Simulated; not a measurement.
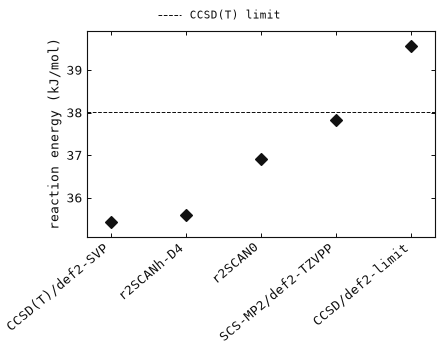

Electronic reaction energy of Si₂H₄OBrCl (O[Si]([SiH3])(Cl)Br) + H₂S (S) → Si₂H₅SOCl (O[Si]([SiH3])(S)Cl) + HBr (Br) (SMILES in brackets) at several levels (functionals in def2-TZVPP unless a basis is named), isolated molecules at PBE0-D4 triple-zeta geometries, minima by their frequencies, no zero-point or thermal terms. The line is frozen-core CCSD(T) at the basis limit (MP2 extrapolated from triple and quadruple zeta, plus CCSD(T) less MP2 in a smaller set). No dispersion term is added to r2SCAN0. The distance of CCSD(T)/def2-SVP and SCS-MP2/def2-TZVPP to the limit includes basis error.

What do zero-point energy and temperature add?

Answer. Zero-point change −1.3 kJ/mol; at 298.15 K and 1 bar the CCSD(T) limit plus thermal terms gives an enthalpy of reaction of 36.6 and a free energy of 39.1 kJ/mol (harmonic PBE0-D4 modes, ideal gas).

Give the values.

Answer.
```csv
level,kJ/mol,less CCSD(T) limit
CCSD(T)/def2-SVP,35.4,−2.6
r2SCANh-D4,35.6,−2.4
r2SCAN0,36.9,−1.1
SCS-MP2/def2-TZVPP,37.8,−0.2
CCSD/def2-limit,39.6,1.6
CCSD(T) limit,38.0,0.0
```

Note: no scalar relativity up to krypton; outer-core shells are correlated without core-valence functions, which makes the correlated values less sure.
